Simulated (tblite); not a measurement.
# Run report: C₄H₁₁NOSSi, geometry relaxation (part 1 of 2)

The run: geometry relaxation of C₄H₁₁NOSSi, SMILES CS[SiH2]C(=O)N(C)C. Method and program: GFN2-xTB geometry optimisation, gas phase (tblite 0.8.0).

It belongs to a series of runs on one base structure; here: H on Si replaced by CONMe2.

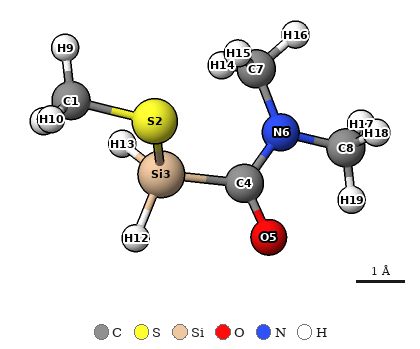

*The input geometry (ball-and-stick view, seen at a tilt; atoms are numbered from 1 in the order of the input).*

Bond lengths as drawn: C–H 1.09 to 1.13 Å, C–N 1.43 to 1.46 Å, C–O 1.26 Å, C–S 1.83 Å, C–Si 1.85 Å, H–Si 1.47 to 1.49 Å and S–Si 2.15 Å.

Input file:
```
{"job": {"kind": "relax", "xc": "GFN2-xTB", "basis": "xTB"}, "charge": 0, "multiplicity": 1}
C      3.762900     0.315800     0.379500
S      2.158300     1.172900     0.172300
Si     0.961300    -0.101100    -1.080500
C     -0.810000     0.419600    -1.077200
O     -1.245600     0.968900    -2.118900
N     -1.681900     0.212700     0.039900
C     -1.259200    -0.409900     1.276100
C     -3.051000     0.693500    -0.128200
H      3.888700     0.004700     1.453800
H      4.598300     0.913300     0.014900
H      3.745800    -0.636700    -0.209000
H      1.498000     0.072200    -2.456100
H      1.122700    -1.494400    -0.650900
H     -1.102000    -1.498500     1.173500
H     -0.371500     0.149300     1.634100
H     -2.050600    -0.298800     2.078700
H     -3.789200     0.029600     0.338500
H     -3.099200     1.694800     0.355600
H     -3.285500     0.831500    -1.203700
```

The first line tells a small driver script what to run in tblite; the rest is the geometry in Å.

Command:
```bash
OMP_NUM_THREADS=1 python <driver script> task.json out
```

What the program printed:
```
step      E/eV     max force
  0    -711.31967    3.477
  1    -711.58648    2.073
  2    -711.64502    1.041
  3    -711.68782    0.633
  4    -711.71406    0.332
  5    -711.72338    0.277
  6    -711.73293    0.213
  7    -711.73815    0.181
  8    -711.74326    0.146
  9    -711.74722    0.157
 10    -711.75187    0.208
 11    -711.75713    0.216
 12    -711.76248    0.181
 13    -711.76661    0.139
 14    -711.76976    0.117
 15    -711.77248    0.106
 16    -711.77485    0.113
 17    -711.77687    0.098
 18    -711.77866    0.090
 19    -711.78039    0.092
 20    -711.78207    0.102
 21    -711.78365    0.095
 22    -711.78518    0.081
 23    -711.78680    0.081
 24    -711.78859    0.106
 25    -711.79045    0.111
 26    -711.79219    0.115
 27    -711.79358    0.107
 28    -711.79457    0.074
 29    -711.79533    0.060
 30    -711.79609    0.079
 31    -711.79697    0.091
 32    -711.79784    0.095
 33    -711.79854    0.060
 34    -711.79915    0.079
 35    -711.79983    0.099
 36    -711.80060    0.091
 37    -711.80131    0.075
 38    -711.80192    0.078
 39    -711.80257    0.070
 40    -711.80345    0.100
 41    -711.80456    0.095
 42    -711.80566    0.089
 43    -711.80659    0.085
 44    -711.80743    0.102
 45    -711.80842    0.133
 46    -711.80959    0.114
 47    -711.81078    0.072
 48    -711.81191    0.075
 49    -711.81301    0.122
 50    -711.81389    0.168
 51    -711.81507    0.113
 52    -711.81601    0.050
 53    -711.81663    0.064
 54    -711.81729    0.070
 55    -711.81802    0.067
 56    -711.81881    0.065
 57    -711.81954    0.064
 58    -711.82031    0.064
 59    -711.82111    0.078
 60    -711.82174    0.068
 61    -711.82215    0.073
 62    -711.82264    0.074
 63    -711.82321    0.073
 64    -711.82381    0.058
 65    -711.82460    0.073
 66    -711.82556    0.072
 67    -711.82665    0.078
 68    -711.82821    0.100
 69    -711.82974    0.097
 70    -711.83143    0.110
 71    -711.83271    0.132
 72    -711.83405    0.105
 73    -711.83543    0.084
 74    -711.83718    0.076
 75    -711.83816    0.092
 76    -711.84066    0.123
 77    -711.84319    0.115
 78    -711.84458    0.138
 79    -711.84750    0.160
 80    -711.84978    0.157
 81    -711.85361    0.119
 82    -711.85546    0.109
 83    -711.85726    0.082
 84    -711.85825    0.078
 85    -711.85905    0.094
 86    -711.85993    0.098
 87    -711.86113    0.080
 88    -711.86211    0.050
 89    -711.86264    0.051
 90    -711.86347    0.061
 91    -711.86451    0.071
 92    -711.86572    0.077
 93    -711.86671    0.060
 94    -711.86753    0.054
 95    -711.86833    0.069
 96    -711.86919    0.077
 97    -711.86990    0.063
 98    -711.87029    0.043
 99    -711.87058    0.050
100    -711.87092    0.052
101    -711.87161    0.058
102    -711.87206    0.053
103    -711.87261    0.051
104    -711.87290    0.040
105    -711.87315    0.038
106    -711.87339    0.037
107    -711.87366    0.035
108    -711.87391    0.039
109    -711.87416    0.036
110    -711.87447    0.039
111    -711.87486    0.043
112    -711.87528    0.040
113    -711.87560    0.039
114    -711.87577    0.031
115    -711.87591    0.025
116    -711.87607    0.026
117    -711.87618    0.019
118    -711.87625    0.017
119    -711.87630    0.016
120    -711.87638    0.017
121    -711.87648    0.017
122    -711.87659    0.020
123    -711.87668    0.025
124    -711.87678    0.029
125    -711.87693    0.034
126    -711.87713    0.038
127    -711.87735    0.033
128    -711.87753    0.027
129    -711.87771    0.032
130    -711.87788    0.032
131    -711.87806    0.033
132    -711.87820    0.025
133    -711.87830    0.019
134    -711.87836    0.017
135    -711.87842    0.018
136    -711.87845    0.018
137    -711.87848    0.014
138    -711.87851    0.014
139    -711.87854    0.014
140    -711.87856    0.010
141    -711.87857    0.010
```

Trajectory as extended XYZ (Å, eV, eV/Å), 12 of the 142 frames kept, from step=0 to step=141:
```
19
Properties=species:S:1:pos:R:3:forces:R:3 step=0 energy=-711.31967
C     3.7629    0.3158    0.3795    0.0300  -1.6610   0.1830
S     2.1583    1.1729    0.1723    0.1580   0.1070   0.2960
Si    0.9613   -0.1011   -1.0805    1.4650  -0.3780  -0.5930
C    -0.8100    0.4196   -1.0772   -3.3130   0.9650   0.4310
O    -1.2456    0.9689   -2.1189    0.7580  -1.1210   2.0460
N    -1.6819    0.2127    0.0399    0.7700   0.2130  -2.4950
C    -1.2592   -0.4099    1.2761   -0.5040   0.5290   0.6280
C    -3.0510    0.6935   -0.1282    0.2290   0.5770   0.2530
H     3.8887    0.0047    1.4538   -0.0860   0.6440  -1.0240
H     4.5983    0.9133    0.0149   -0.3450   0.1000   0.2680
H     3.7458   -0.6367   -0.2090   -0.0550   0.8180   0.3720
H     1.4980    0.0722   -2.4561   -0.2160  -0.0990   0.4100
H     1.1227   -1.4944   -0.6509    0.0110   0.0440   0.0910
H    -1.1020   -1.4985    1.1735    0.2630   0.4810  -0.0750
H    -0.3715    0.1493    1.6341   -0.2100  -0.6980  -0.0460
H    -2.0506   -0.2988    2.0787    0.6720   0.0870  -1.0050
H    -3.7892    0.0296    0.3385    0.3240   0.0600  -0.1420
H    -3.0992    1.6948    0.3556   -0.2570  -0.4480  -0.2220
H    -3.2855    0.8315   -1.2037    0.3060  -0.2210   0.6230
19
Properties=species:S:1:pos:R:3:forces:R:3 step=13 energy=-711.76661
C     3.7231    0.2635    0.3699    0.0020  -0.0510   0.0010
S     2.1224    1.1333    0.2649   -0.0960  -0.0040   0.0260
Si    0.9822   -0.1223   -1.0571    0.0810  -0.0040   0.0160
C    -0.8434    0.4327   -1.0592    0.0490   0.0070   0.0280
O    -1.2254    0.9480   -2.1027   -0.0520  -0.0140  -0.0110
N    -1.6623    0.2470   -0.0097    0.0020  -0.0720  -0.0940
C    -1.2441   -0.3636    1.2269    0.0120   0.0370   0.0340
C    -3.0307    0.7028   -0.1007   -0.0320   0.0660  -0.0250
H     3.8878    0.0143    1.4122    0.0570   0.0230   0.0330
H     4.4987    0.9323    0.0144    0.0050   0.0490   0.0230
H     3.7182   -0.6392   -0.2261   -0.0900  -0.0370  -0.0670
H     1.4558    0.0521   -2.4207    0.0620  -0.0170  -0.0300
H     1.1794   -1.4945   -0.5818   -0.0240  -0.0100   0.0210
H    -1.0650   -1.4375    1.1127   -0.0270   0.0420  -0.0390
H    -0.3373    0.1054    1.6099    0.0430   0.0100   0.0040
H    -2.0435   -0.2174    1.9489    0.0650  -0.0420   0.1160
H    -3.7162   -0.0122    0.3505    0.0350  -0.0930  -0.0310
H    -3.1450    1.6674    0.3946   -0.0320   0.0930   0.0780
H    -3.2645    0.8275   -1.1546   -0.0580   0.0160  -0.0830
19
Properties=species:S:1:pos:R:3:forces:R:3 step=26 energy=-711.79219
C     3.6837    0.2597    0.3724   -0.0300   0.0000  -0.0190
S     2.0553    1.0922    0.3645    0.1100  -0.0120   0.0330
Si    0.9899   -0.1270   -1.0432   -0.0860  -0.0010   0.0300
C    -0.8374    0.4359   -1.0745   -0.0590   0.0170  -0.0510
O    -1.2285    0.9153   -2.1315   -0.0070   0.0080  -0.0440
N    -1.6536    0.2834   -0.0163   -0.0010  -0.0360  -0.0030
C    -1.2092   -0.3314    1.2111    0.0130  -0.0030   0.0240
C    -3.0374    0.7047   -0.1001    0.0450   0.0000  -0.0130
H     3.9210   -0.0110    1.3968   -0.0130   0.0480  -0.0220
H     4.4254    0.9522   -0.0139   -0.0310  -0.0120   0.0240
H     3.6412   -0.6282   -0.2463    0.0200  -0.0070  -0.0040
H     1.5459    0.0179   -2.3802    0.0110   0.0450   0.0000
H     1.1464   -1.5009   -0.5590   -0.0180  -0.0530   0.0030
H    -1.0545   -1.4064    1.0800   -0.0240  -0.0090   0.0120
H    -0.2769    0.1176    1.5534    0.0210   0.0130   0.0220
H    -1.9638   -0.1819    1.9790   -0.0190   0.0270   0.0140
H    -3.6960   -0.0710    0.2971    0.0550   0.0410  -0.0420
H    -3.1915    1.6361    0.4530   -0.0010  -0.0610   0.0270
H    -3.2696    0.8824   -1.1497    0.0130  -0.0060   0.0090
19
Properties=species:S:1:pos:R:3:forces:R:3 step=38 energy=-711.80192
C     3.6756    0.2564    0.3665    0.0280  -0.0220   0.0030
S     2.0389    1.0578    0.4093   -0.0110  -0.0110   0.0040
Si    0.9773   -0.1346   -1.0303    0.0240   0.0240  -0.0030
C    -0.8464    0.4310   -1.0952    0.0280  -0.0230  -0.0100
O    -1.2505    0.8866   -2.1572    0.0190   0.0000  -0.0070
N    -1.6471    0.2835   -0.0258    0.0270  -0.0040  -0.0110
C    -1.1963   -0.3093    1.2109   -0.0150   0.0080   0.0090
C    -3.0312    0.6934   -0.1035    0.0280  -0.0010   0.0020
H     3.9409   -0.0028    1.3854    0.0260   0.0110   0.0220
H     4.3953    0.9598   -0.0378    0.0020   0.0220  -0.0030
H     3.6390   -0.6350   -0.2468   -0.0090  -0.0210  -0.0140
H     1.5941    0.0606   -2.3342   -0.0220  -0.0170  -0.0150
H     1.0842   -1.5251   -0.5695    0.0230   0.0190  -0.0320
H    -1.0738   -1.3919    1.1068   -0.0200   0.0140   0.0230
H    -0.2491    0.1253    1.5326   -0.0160  -0.0040  -0.0090
H    -1.9379   -0.1166    1.9827   -0.0090   0.0070   0.0130
H    -3.6797   -0.1187    0.2293   -0.0330   0.0430  -0.0130
H    -3.1958    1.5812    0.5120   -0.0630  -0.0350   0.0300
H    -3.2473    0.9380   -1.1427   -0.0070  -0.0080   0.0130
19
Properties=species:S:1:pos:R:3:forces:R:3 step=51 energy=-711.81507
C     3.7100    0.2429    0.3678    0.0060   0.0150  -0.0020
S     2.0428    0.9774    0.4808    0.0380  -0.0260  -0.0090
Si    0.9859   -0.1241   -1.0353    0.0880  -0.0680  -0.0220
C    -0.8449    0.4152   -1.0939    0.0090  -0.0320  -0.0250
O    -1.2465    0.8274   -2.1751   -0.0210   0.0180   0.0330
N    -1.6522    0.2836   -0.0280   -0.0280   0.0450   0.0350
C    -1.2212   -0.2638    1.2355    0.0050  -0.0040   0.0070
C    -3.0423    0.6690   -0.1154   -0.0540   0.0200  -0.0060
H     4.0412    0.0254    1.3787   -0.0190   0.0110  -0.0260
H     4.3758    0.9697   -0.0882   -0.0230  -0.0320  -0.0150
H     3.6781   -0.6665   -0.2211   -0.0090   0.0200   0.0160
H     1.5908    0.1163   -2.3400   -0.0180   0.0380   0.0470
H     1.1046   -1.5420   -0.6672    0.0000   0.0330   0.0120
H    -1.1732   -1.3556    1.1995   -0.0120  -0.0200  -0.0010
H    -0.2445    0.1249    1.5198    0.0250  -0.0030  -0.0160
H    -1.9365    0.0251    2.0031    0.0000   0.0000   0.0120
H    -3.6920   -0.1886    0.0778    0.0200   0.0210  -0.0180
H    -3.2567    1.4553    0.6128   -0.0300  -0.0110  -0.0200
H    -3.2291    1.0478   -1.1190    0.0220  -0.0250  -0.0020
19
Properties=species:S:1:pos:R:3:forces:R:3 step=64 energy=-711.82381
C     3.7307    0.2283    0.3529    0.0320  -0.0100   0.0020
S     2.0500    0.8999    0.5430   -0.0190   0.0290   0.0380
Si    0.9938   -0.1298   -1.0223   -0.0070   0.0560   0.0120
C    -0.8444    0.4007   -1.0722   -0.0150  -0.0130   0.0210
O    -1.2439    0.7785   -2.1669   -0.0040   0.0080   0.0090
N    -1.6570    0.3176   -0.0030    0.0090   0.0050   0.0080
C    -1.2386   -0.2260    1.2659    0.0000  -0.0080  -0.0060
C    -3.0584    0.6530   -0.1373    0.0240   0.0070  -0.0020
H     4.1235    0.0688    1.3508    0.0220   0.0000   0.0230
H     4.3421    0.9551   -0.1704    0.0050   0.0150  -0.0420
H     3.7047   -0.7072   -0.1920   -0.0320  -0.0240  -0.0080
H     1.5886    0.2168   -2.3038    0.0120   0.0010  -0.0200
H     1.1374   -1.5584   -0.7269   -0.0160  -0.0200   0.0010
H    -1.2812   -1.3196    1.2639   -0.0350  -0.0060   0.0100
H    -0.2226    0.0862    1.5029   -0.0060  -0.0070  -0.0050
H    -1.8992    0.1459    2.0482   -0.0010   0.0010  -0.0210
H    -3.6806   -0.2439   -0.0784    0.0120   0.0040   0.0100
H    -3.3578    1.3505    0.6471    0.0250  -0.0130   0.0000
H    -3.1968    1.1233   -1.1089   -0.0050  -0.0240  -0.0300
```

Run time: the GFN2-xTB geometry optimisation behind this (19 atoms in its input) needed 0.95 s of wall time on one thread of Intel Xeon 6975P-C, with a peak memory of 0.18 GiB. The host was shared, so the time is rough.
